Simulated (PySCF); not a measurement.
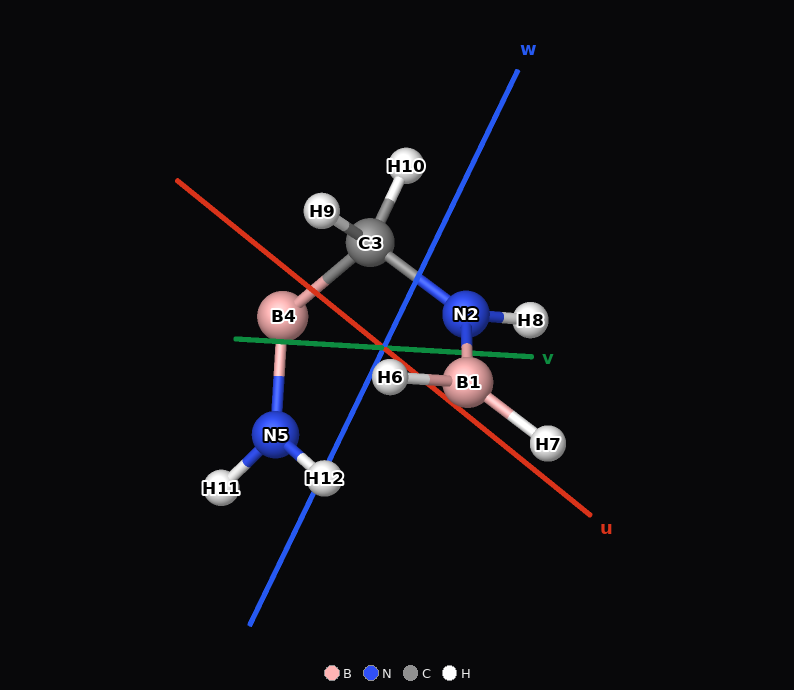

The lines u, v and w are the principal axes of the g tensor. Charge 0, doublet. The geometry was computed by an optimisation with GFN2-xTB. No frequency run is at hand to confirm it as a minimum. Level of theory: UKS B3LYP, pcH-1 on B C H N, non-relativistic, mean-field spin-orbit, GIAO (PySCF 2.14.0).

Along which axis does g lie farthest from the free-electron value?

Along w: the shift is −772 ppm.

Give the principal values and shifts.

```csv
axis,g,shift (ppm)
u,2.00213,−189
v,2.00251,190
w,2.00155,−772
```

The geometry is semi-empirical. Around B such bond lengths and angles can be off by a tenth of an ångström or more and by several degrees, and values that hang on the shape move with them.

Time and hardware: the PySCF run behind this (12 atoms in its input) took 23 s of wall time on one thread of Arm Neoverse V1, with a peak memory of 0.69 GiB. The host was shared with other jobs, which can slow a run.
